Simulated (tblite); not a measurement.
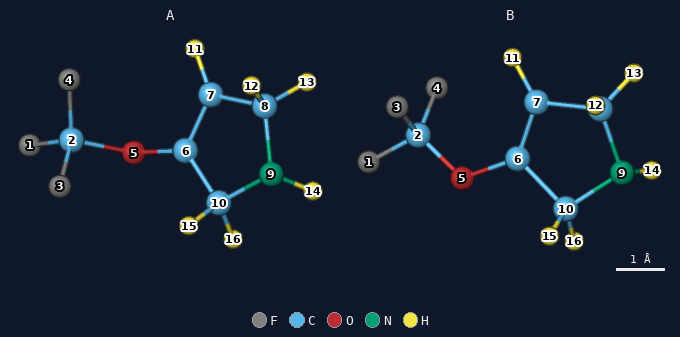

Two geometries of C5H6F3NO, drawn at one scale. One is the start of a relaxation, the other its converged end. A ball-and-stick model, seen at a tilt.

These are results of GFN2-xTB geometry optimisation, gas phase (tblite), not measurements. 

**Which geometry has the lower energy?**

Structure B is the relaxed one. The largest move after the best rigid fit is that of F3, 1.69 Å. By element the largest moves are F 1.69 Å, H 0.84 Å, O 0.83 Å, C 0.50 Å, N 0.39 Å. Some distances before and after: C2–O5 1.443 → 1.319 Å, F1–C2 1.396 → 1.327 Å, C2–F3 1.390 → 1.343 Å, C6–C10 1.471 → 1.510 Å. Among the angles between lasting bonds that change: O5–C6–C10 129.3° → 117.4°, O5–C6–C7 119.7° → 131.2°, F3–C2–O5 106.1° → 114.0°. Groups turn about O5–C6 by about 75°. After 112 geometry steps the energy has fallen by 0.949 eV.

The GFN2-xTB geometry optimisation behind this (16 atoms in its input) took 2.3 s (wall time) on one thread of Intel Xeon at 2.5 GHz, with a peak memory of 0.18 GiB. The host was shared with other jobs.
